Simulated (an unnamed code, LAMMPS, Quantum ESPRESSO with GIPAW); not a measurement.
# Melt-quench, DFT and GIPAW on a model silicate glass, part 2 of 3

LAMMPS, the unnamed code and Quantum ESPRESSO with GIPAW; PBE.

So far: Making the glass; Relaxation by DFT.

### Step 2. Relaxation by DFT (continued)

Level of this step: DFT, PBE, plane waves, PAW, scalar-relativistic, relaxation; PAW set soft_1 (unnamed code).

Step by step:

| step | energy less that of the first step (eV) | largest force component (eV/Å) | pressure (GPa) | volume (Å³) |
| --- | --- | --- | --- | --- |
| 1 | 0.0000 | 2.2004 | 7.08 | 373.33 |
| 2 | -0.8651 | 1.5483 | 3.61 | 378.33 |
| 3 | -1.4989 | 0.4801 | -0.36 | 383.88 |
| 4 | -1.7186 | 0.4885 | -0.48 | 384.04 |
| 5 | -1.8959 | 0.6166 | -0.13 | 383.96 |
| 6 | -2.0144 | 0.4049 | -0.08 | 384.40 |
| 7 | -2.0164 | 0.5354 | 0.10 | 385.36 |
| 8 | -1.9642 | 0.9420 | 0.34 | 385.23 |
| 9 | -2.0951 | 0.2003 | 0.11 | 385.99 |
| 10 | -2.1179 | 0.1537 | -0.01 | 387.31 |
| 11 | -2.1177 | 0.2227 | -0.04 | 386.18 |
| 12 | -2.1257 | 0.0504 | 0.08 | 386.40 |
| 13 | -2.1259 | 0.0127 | -0.02 | 386.75 |
| 14* | -2.2263 | 0.0133 | 0.37 | 386.75 |
| 15 | -2.2293 | 0.0650 | 0.05 | 388.48 |
| 16 | -2.2308 | 0.0256 | -0.01 | 388.68 |
| 17* | -2.2363 | 0.0259 | 0.00 | 388.68 |

Relaxation steps marked * repeat the geometry before them on a plane-wave basis chosen anew for their cell, so energy and pressure can jump there. Relaxation steps 8, 11 were tried and not accepted.

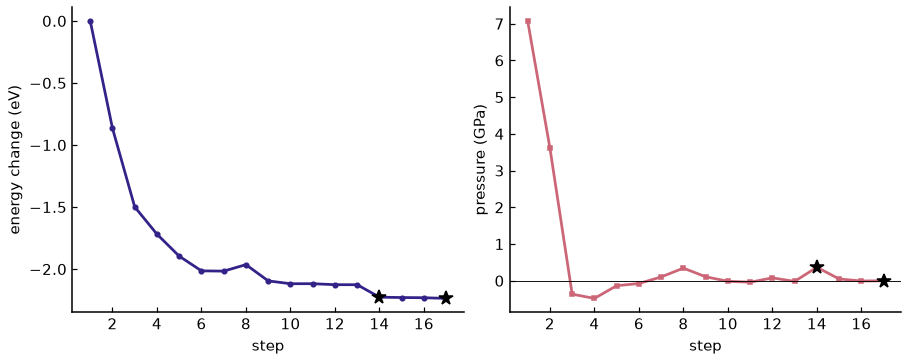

Energy and pressure along the relaxation. Stars mark steps on a basis chosen anew.

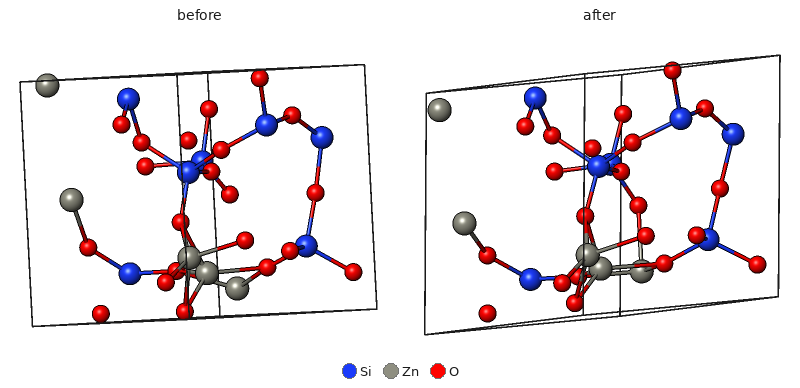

The structure before and after the relaxation, drawn at the same scale. Bonds to atoms that aren't drawn are left out.

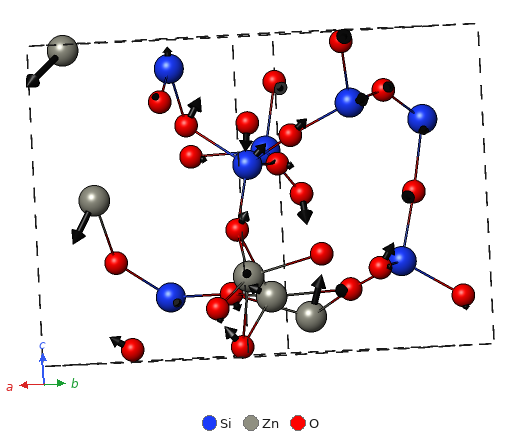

Displacements in the relaxation, exaggerated, measured against the changing cell; the longest in the cell stands for 0.84 Å. Bonds to atoms that aren't drawn are left out. Some periodic images of atoms are drawn too.

| cell as run | before | after | change |
| --- | --- | --- | --- |
| a (Å) | 7.201 | 7.526 | +4.5 % |
| b (Å) | 7.201 | 7.320 | +1.7 % |
| c (Å) | 7.201 | 7.105 | -1.3 % |
| α (°) | 90.00 | 84.25 | -6.4 % |
| β (°) | 90.00 | 93.61 | +4.0 % |
| γ (°) | 90.00 | 89.91 | -0.1 % |
| volume (Å³/atom) | 12.04 | 12.54 | +4.1 % |

The atoms that moved most (Å, as changes of fractional coordinates times the final cell):

| atom | dx | dy | dz | length |
| --- | --- | --- | --- | --- |
| Zn11 | 0.717 | 0.149 | -0.411 | 0.840 |
| Zn10 | 0.283 | -0.059 | -0.462 | 0.545 |
| Zn9 | -0.060 | 0.132 | 0.435 | 0.458 |
| O31 | 0.079 | 0.158 | -0.337 | 0.381 |
| O28 | -0.179 | 0.039 | 0.290 | 0.343 |
| O17 | -0.247 | -0.199 | 0.082 | 0.328 |
| O25 | 0.017 | -0.032 | -0.281 | 0.283 |
| O30 | -0.095 | 0.109 | 0.240 | 0.280 |

The relaxed structure:

```cif
data_structure
_symmetry_space_group_name_H-M 'P 1'
_symmetry_Int_Tables_number 1
_cell_length_a 7.5260
_cell_length_b 7.3204
_cell_length_c 7.1049
_cell_angle_alpha 84.254
_cell_angle_beta 93.614
_cell_angle_gamma 89.906
_cell_volume 388.68
loop_
_atom_site_label
_atom_site_type_symbol
_atom_site_fract_x
_atom_site_fract_y
_atom_site_fract_z
_atom_site_occupancy
Si1 Si 0.42246 0.89715 0.77820 1
Si2 Si 0.48478 0.03151 0.18715 1
Si3 Si 0.81480 0.45990 0.92905 1
Si4 Si 0.04173 0.75885 0.69530 1
Si5 Si 0.24932 0.24173 0.62869 1
Si6 Si 0.54897 0.53464 0.61929 1
Si7 Si 0.16806 0.76037 0.26848 1
Zn8 Zn 0.49716 0.48818 0.19574 1
Zn9 Zn 0.15135 0.32177 0.17154 1
Zn10 Zn 0.87871 0.09665 0.44418 1
Zn11 Zn 0.98035 0.06019 0.92398 1
Zn12 Zn 0.77670 0.75096 0.25218 1
O13 O 0.41054 0.24051 0.17640 1
O14 O 0.40313 0.07780 0.62351 1
O15 O 0.64048 0.56584 0.41758 1
O16 O 0.90714 0.28154 0.05837 1
O17 O 0.51346 0.95472 0.97943 1
O18 O 0.07446 0.71787 0.47600 1
O19 O 0.96263 0.58037 0.81290 1
O20 O 0.99850 0.86449 0.14357 1
O21 O 0.53752 0.73510 0.70119 1
O22 O 0.22648 0.80734 0.81240 1
O23 O 0.24063 0.57436 0.19034 1
O24 O 0.68046 0.99840 0.30407 1
O25 O 0.90778 0.93747 0.68938 1
O26 O 0.16813 0.21880 0.83263 1
O27 O 0.70470 0.58333 0.06122 1
O28 O 0.67081 0.39071 0.76819 1
O29 O 0.35455 0.43864 0.59022 1
O30 O 0.33684 0.89675 0.28839 1
O31 O 0.09733 0.23144 0.44686 1
```

### Step 3. Field gradients

Nuclei with spin above ½ feel the field gradient, which sets the width and offset of their lines. It is a ground-state property, so one SCF run gives it.

This step: DFT, PBE, plane waves, PAW, scalar-relativistic, field gradients; PAW set soft_1, on the relaxed atoms.

The input, input.yaml:

```yaml
crystal:
  lattice:
    - [7.52247983, 0.01173733, -0.23093531]
    - [0.01173733, 7.31140905, 0.36174106]
    - [-0.23093531, 0.36174106, 7.0919336]
  atoms:
    - { symbol: Si, position: [0.42245781, 0.89715011, 0.77819583] }
    - { symbol: Si, position: [0.48478211, 0.03151155, 0.18714606] }
[... 23 atom lines left out ...]
    - { symbol: O, position: [0.16812674, 0.21879996, 0.83263013] }
    - { symbol: O, position: [0.70469964, 0.5833303, 0.06121583] }
    - { symbol: O, position: [0.67080559, 0.39071232, 0.76818845] }
    - { symbol: O, position: [0.35455323, 0.43864249, 0.59022211] }
    - { symbol: O, position: [0.33684189, 0.8967473, 0.28839104] }
    - { symbol: O, position: [0.09733103, 0.23144184, 0.44685756] }
  symmetry: { detect: false }
kpoints:
  mp_grid: { grid: [2, 2, 2] }
scf:
  occupations: { method: fixed }
hamiltonian:
  xc: pbe
  pseudopotentials: { kind: paw, frozen_core: stored, paw: { folder: soft_1 } }
output:
  forces: true
  stress: true
  efg: { quadrupole_moments_barn: { Zn: 0.122, O: -0.02558 } }
  write_density: true
  write_potential: true
  elf: true
  volumetric_format: npy
```

Launch:

```sh
$ dft run input.yaml --threads 4 --pin off --max-ram 14336MiB --backend cpu --events-out ev --progress --plain --runs-dir out
```

Numbers of over 12 decimals in the logs are rounded to 6 here.

What it wrote:

```text
[... set-up, SCF cycles and energies left out ...]
--- PAW observables at the nuclei: V_zz in 10²¹ V/m², potentials from the cell's mean, atoms counted from 1 ---
  atom   1  Si V_zz =    +1.557460   η = 0.9227   by run symmetry: not_imposed
            electrostatic potential = -1356.024552 V   contact ρ = none
  atom   2  Si V_zz =    +1.737276   η = 0.9857   by run symmetry: not_imposed
            electrostatic potential = -1356.060867 V   contact ρ = none
  atom   3  Si V_zz =    +1.652708   η = 0.3828   by run symmetry: not_imposed
            electrostatic potential = -1356.501418 V   contact ρ = none
  atom   4  Si V_zz =    +1.199379   η = 0.5335   by run symmetry: not_imposed
            electrostatic potential = -1356.030134 V   contact ρ = none
  atom   5  Si V_zz =    -2.282198   η = 0.4141   by run symmetry: not_imposed
            electrostatic potential = -1356.662465 V   contact ρ = none
  atom   6  Si V_zz =    -1.526734   η = 0.0881   by run symmetry: not_imposed
            electrostatic potential = -1356.334306 V   contact ρ = none
  atom   7  Si V_zz =    -2.432914   η = 0.7847   by run symmetry: not_imposed
            electrostatic potential = -1356.142226 V   contact ρ = none
  atom   8  Zn V_zz =    -5.629724   η = 0.9432   by run symmetry: not_imposed   C_q = -16.6074 MHz
            electrostatic potential = -3941.432253 V   contact ρ = none
  atom   9  Zn V_zz =    -4.822655   η = 0.3257   by run symmetry: not_imposed   C_q = -14.2266 MHz
            electrostatic potential = -3941.402254 V   contact ρ = none
  atom  10  Zn V_zz =   +14.664761   η = 0.4982   by run symmetry: not_imposed   C_q = +43.2603 MHz
            electrostatic potential = -3940.588004 V   contact ρ = none
  atom  11  Zn V_zz =    +8.016044   η = 0.3032   by run symmetry: not_imposed   C_q = +23.6469 MHz
            electrostatic potential = -3941.454314 V   contact ρ = none
  atom  12  Zn V_zz =    +9.963869   η = 0.2145   by run symmetry: not_imposed   C_q = +29.3929 MHz
            electrostatic potential = -3941.175472 V   contact ρ = none
  atom  13  O  V_zz =    -8.173250   η = 0.7452   by run symmetry: not_imposed   C_q = +5.0553 MHz
            electrostatic potential = -620.741062 V   contact ρ = none
  atom  14  O  V_zz =    +8.974870   η = 0.4664   by run symmetry: not_imposed   C_q = -5.5512 MHz
            electrostatic potential = -620.988478 V   contact ρ = none
  atom  15  O  V_zz =    -6.703626   η = 0.7129   by run symmetry: not_imposed   C_q = +4.1463 MHz
            electrostatic potential = -620.968899 V   contact ρ = none
  atom  16  O  V_zz =    -6.651048   η = 0.6185   by run symmetry: not_imposed   C_q = +4.1138 MHz
            electrostatic potential = -620.698756 V   contact ρ = none
  atom  17  O  V_zz =   +10.348226   η = 0.1872   by run symmetry: not_imposed   C_q = -6.4006 MHz
            electrostatic potential = -620.529808 V   contact ρ = none
  atom  18  O  V_zz =   +10.191914   η = 0.3342   by run symmetry: not_imposed   C_q = -6.3039 MHz
            electrostatic potential = -620.243892 V   contact ρ = none
  atom  19  O  V_zz =   +10.678065   η = 0.0441   by run symmetry: not_imposed   C_q = -6.6046 MHz
            electrostatic potential = -620.664436 V   contact ρ = none
  atom  20  O  V_zz =    -7.658240   η = 0.4654   by run symmetry: not_imposed   C_q = +4.7368 MHz
            electrostatic potential = -620.634713 V   contact ρ = none
  atom  21  O  V_zz =   +10.766173   η = 0.1290   by run symmetry: not_imposed   C_q = -6.6591 MHz
            electrostatic potential = -620.690018 V   contact ρ = none
  atom  22  O  V_zz =    +9.423801   η = 0.3058   by run symmetry: not_imposed   C_q = -5.8288 MHz
            electrostatic potential = -620.673854 V   contact ρ = none
  atom  23  O  V_zz =    -8.210461   η = 0.7592   by run symmetry: not_imposed   C_q = +5.0783 MHz
            electrostatic potential = -620.845757 V   contact ρ = none
  atom  24  O  V_zz =    -9.951626   η = 0.6558   by run symmetry: not_imposed   C_q = +6.1553 MHz
            electrostatic potential = -620.395134 V   contact ρ = none
  atom  25  O  V_zz =    -7.997295   η = 0.2438   by run symmetry: not_imposed   C_q = +4.9465 MHz
            electrostatic potential = -620.710754 V   contact ρ = none
  atom  26  O  V_zz =    +7.156970   η = 0.6770   by run symmetry: not_imposed   C_q = -4.4267 MHz
            electrostatic potential = -621.939776 V   contact ρ = none
  atom  27  O  V_zz =    -7.983196   η = 0.5423   by run symmetry: not_imposed   C_q = +4.9378 MHz
            electrostatic potential = -620.924186 V   contact ρ = none
  atom  28  O  V_zz =    +8.079619   η = 0.5815   by run symmetry: not_imposed   C_q = -4.9974 MHz
            electrostatic potential = -620.763240 V   contact ρ = none
  atom  29  O  V_zz =   +10.185402   η = 0.0498   by run symmetry: not_imposed   C_q = -6.2999 MHz
            electrostatic potential = -620.764440 V   contact ρ = none
  atom  30  O  V_zz =   +10.337540   η = 0.1962   by run symmetry: not_imposed   C_q = -6.3940 MHz
            electrostatic potential = -620.635520 V   contact ρ = none
  atom  31  O  V_zz =    -8.264078   η = 0.8395   by run symmetry: not_imposed   C_q = +5.1115 MHz
            electrostatic potential = -620.625264 V   contact ρ = none
--- Band table (eV; the first three rows and the last of 8) ---
[...]
```

Wall time 17 s (4 threads of Arm Neoverse V1, shared host); peak memory 1.4 GiB.

The largest coupling is 43.3 MHz, on Zn10 (Zn[3]).

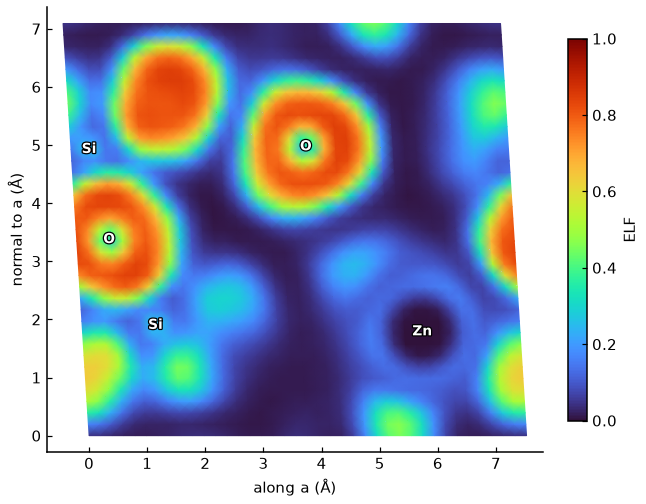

ELF in the ac plane at fractional y = 0.735, with atoms of Si and Zn and O within 0.2 Å of it. It is the smooth field of the valence electrons, not physical close to the nuclei.

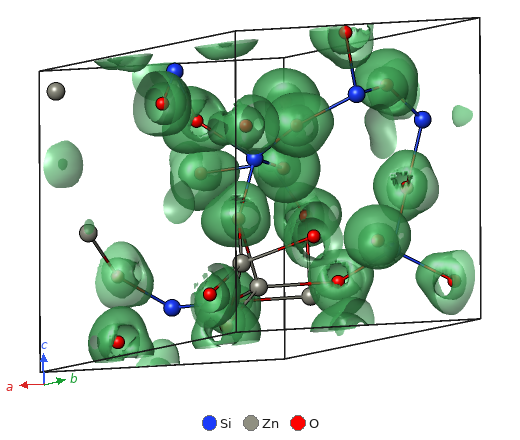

Surface of ELF = 0.79. Bonds to atoms that aren't drawn are left out.

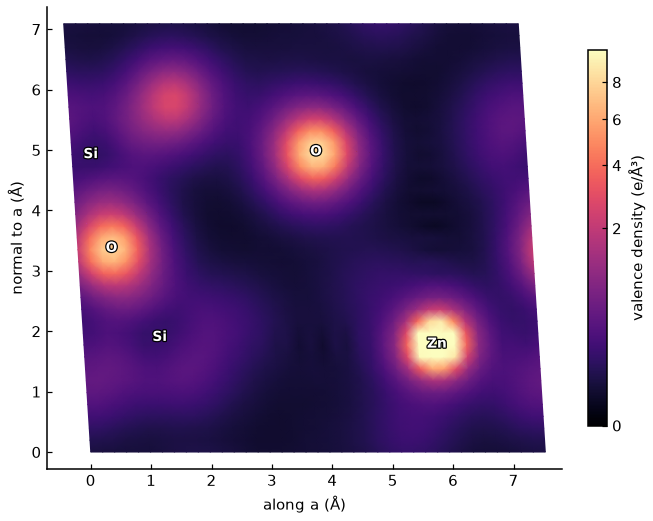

Valence density in the ac plane at fractional y = 0.735, with atoms of Si and Zn and O within 0.2 Å of it. It is the smooth field of the valence electrons, not physical close to the nuclei. The colour scale is stretched toward low values.

### Step 4. The SCF step for GIPAW

The magnetic response is built on the occupied wave functions of its own program, converged tightly since errors pass straight into the currents.

A patched development version of Quantum ESPRESSO. The PAW files were made with ld1.x from the pslibrary 1.0.0 recipes, with GIPAW reconstruction switched on.

The input, scf.in:

```
&control
  calculation = 'scf'
  prefix = 'x'
  outdir = './tmp/'
  pseudo_dir = './'
/
&system
  ibrav = 0
  nat = 31
  ntyp = 3
  ecutwfc = 50
  ecutrho = 330
  nbnd = 101
  nosym = .true.
/
&electrons
  conv_thr = 1.0d-09
  mixing_beta = 0.7
  electron_maxstep = 100
/
ATOMIC_SPECIES
  Si 28.085 Si.pbe-n-kjpaw_psl.1.0.0-gipaw.UPF
  Zn 65.380 Zn.pbe-dn-kjpaw_psl.1.0.0-gipaw.UPF
  O 15.999 O.pbe-n-kjpaw_psl.1.0.0-gipaw.UPF
CELL_PARAMETERS angstrom
  7.52247983 0.01173733 -0.23093531
  0.01173733 7.31140905 0.36174106
  -0.23093531 0.36174106 7.09193360
ATOMIC_POSITIONS crystal
  Si 0.42245781 0.89715011 0.77819583
  Si 0.48478211 0.03151155 0.18714606
  Si 0.81479690 0.45990082 0.92904719
  Si 0.04172564 0.75884510 0.69530416
  Si 0.24932447 0.24172684 0.62869375
  Si 0.54896530 0.53464086 0.61929045
  Si 0.16805737 0.76036668 0.26847884
  Zn 0.49715611 0.48818179 0.19574045
  Zn 0.15134641 0.32176708 0.17153835
  Zn 0.87871346 0.09665406 0.44417528
  Zn 0.98035175 0.06019236 0.92397896
  Zn 0.77669779 0.75095805 0.25218119
  O 0.41054268 0.24050807 0.17640488
  O 0.40313336 0.07779544 0.62350702
  O 0.64047765 0.56583687 0.41758282
  O 0.90714145 0.28153555 0.05836627
  O 0.51345832 0.95472161 0.97942909
  O 0.07446134 0.71787219 0.47599817
  O 0.96263084 0.58037497 0.81289863
  O -0.00149555 0.86449301 0.14357016
  O 0.53751518 0.73510252 0.70118611
  O 0.22648083 0.80734399 0.81240309
  O 0.24063425 0.57436178 0.19034493
  O 0.68046037 -0.00159620 0.30406992
  O 0.90778406 0.93746868 0.68937925
  O 0.16812674 0.21879996 0.83263013
  O 0.70469964 0.58333030 0.06121583
  O 0.67080559 0.39071232 0.76818845
  O 0.35455323 0.43864249 0.59022211
  O 0.33684189 0.89674730 0.28839104
  O 0.09733103 0.23144184 0.44685756
K_POINTS automatic
  2 2 2 1 1 1
```

Launch:

```sh
$ mpirun -np 4 pw.x -nk 2 -in scf.in > scf.out
```

What it wrote:

```text
bravais-lattice index     =            0
     lattice parameter (alat)  =      14.2221  a.u.
     unit-cell volume          =    2622.9332 (a.u.)^3
     number of atoms/cell      =           31
     number of atomic types    =            3
     number of electrons       =       202.00
     number of Kohn-Sham states=          101
     kinetic-energy cutoff     =      50.0000  Ry
     charge density cutoff     =     330.0000  Ry
     scf convergence threshold =      1.0E-09
     mixing beta               =       0.7000
     number of iterations used =            8  plain     mixing
     Exchange-correlation= SLA-PW-PBX-PBC
                           (   1   4   3   4   0   0   0)
[...]
Si                4.00    28.08500     Si( 1.00)
     Zn               12.00    65.38000     Zn( 1.00)
     O                 6.00    15.99900     O ( 1.00)

     No symmetry found
[...]
number of k points=     4
[...]
Dense  grid:   265521 G-vectors     FFT dimensions: (  90,  80,  80)

     Smooth grid:   125271 G-vectors     FFT dimensions: (  72,  64,  64)

     Check: negative core charge=   -0.000003

     Initial potential from superposition of free atoms

     starting charge     201.9774, renormalised to     202.0000
     Starting wfcs are  149 randomized atomic wfcs

     Self-consistent Calculation

     iteration #  1     ecut=    50.00 Ry     beta= 0.70
     Davidson diagonalization with overlap
     ethr =  1.00E-02,  avg # of iterations =  2.0

     total energy              =   -2333.86307430 Ry
     estimated scf accuracy    <       8.71200224 Ry

     iteration #  2     ecut=    50.00 Ry     beta= 0.70
     Davidson diagonalization with overlap
     ethr =  4.31E-03,  avg # of iterations =  7.0

     total energy              =   -2339.14324269 Ry
     estimated scf accuracy    <       3.37926122 Ry

     iteration #  3     ecut=    50.00 Ry     beta= 0.70
     Davidson diagonalization with overlap
     ethr =  1.67E-03,  avg # of iterations =  3.5

     total energy              =   -2338.90024518 Ry
     estimated scf accuracy    <       1.04664365 Ry

     iteration #  4     ecut=    50.00 Ry     beta= 0.70
     Davidson diagonalization with overlap
     ethr =  5.18E-04,  avg # of iterations =  6.5

     total energy              =   -2339.60123896 Ry
     estimated scf accuracy    <       0.36385604 Ry

     iteration #  5     ecut=    50.00 Ry     beta= 0.70
     Davidson diagonalization with overlap
     ethr =  1.80E-04,  avg # of iterations =  4.0

     total energy              =   -2339.66845455 Ry
     estimated scf accuracy    <       0.01544578 Ry

     iteration #  6     ecut=    50.00 Ry     beta= 0.70
     Davidson diagonalization with overlap
     ethr =  7.65E-06,  avg # of iterations = 10.5

     total energy              =   -2339.71057636 Ry
     estimated scf accuracy    <       0.08746757 Ry

[...]
total energy              =   -2339.71544245 Ry
[...]
iteration # 21     ecut=    50.00 Ry     beta= 0.70
     Davidson diagonalization with overlap
     ethr =  2.78E-12,  avg # of iterations = 11.8

     total energy              =   -2339.71544248 Ry
     estimated scf accuracy    <       0.00000010 Ry

     iteration # 22     ecut=    50.00 Ry     beta= 0.70
     Davidson diagonalization with overlap
     ethr =  2.78E-12,  avg # of iterations =  7.5

     total energy              =   -2339.71544248 Ry
     estimated scf accuracy    <       0.00000002 Ry

     iteration # 23     ecut=    50.00 Ry     beta= 0.70
     Davidson diagonalization with overlap
     ethr =  2.78E-12,  avg # of iterations =  8.0

     End of self-consistent calculation
     [one-electron energies left out]

!    total energy              =   -2339.71544248 Ry
     total all-electron energy =    -24883.212733 Ry
     estimated scf accuracy    <          5.4E-10 Ry

     The total energy is the sum of the following terms:
     one-electron contribution =    -754.81352322 Ry
     hartree contribution      =     541.69156066 Ry
     xc contribution           =    -424.00267414 Ry
     ewald contribution        =    -794.68759536 Ry
     one-center paw contrib.   =    -907.90321042 Ry

     convergence has been achieved in  23 iterations
[...]
JOB DONE.
```

[end of part 2 of 3]

[Banner, clock, file and message-heading lines were taken out of the pw.x and gipaw.x logs.]

[Logs are printed without paths, hosts, clocks, repeated set-up lines and the standing remarks that a program may print on its own settings, such as how far it seeks lower states.]

[Hosts, paths, dates, database ids (printed as entryN), source tags and the programs' standing remarks are cut or masked in the printed files.]

[Where a shifted k mesh is named, it is that of the shielding runs; field gradients and relaxations by the unnamed code can have run on the unshifted mesh.]

[This study's Quantum ESPRESSO runs used a patched development version (8.0dev).]
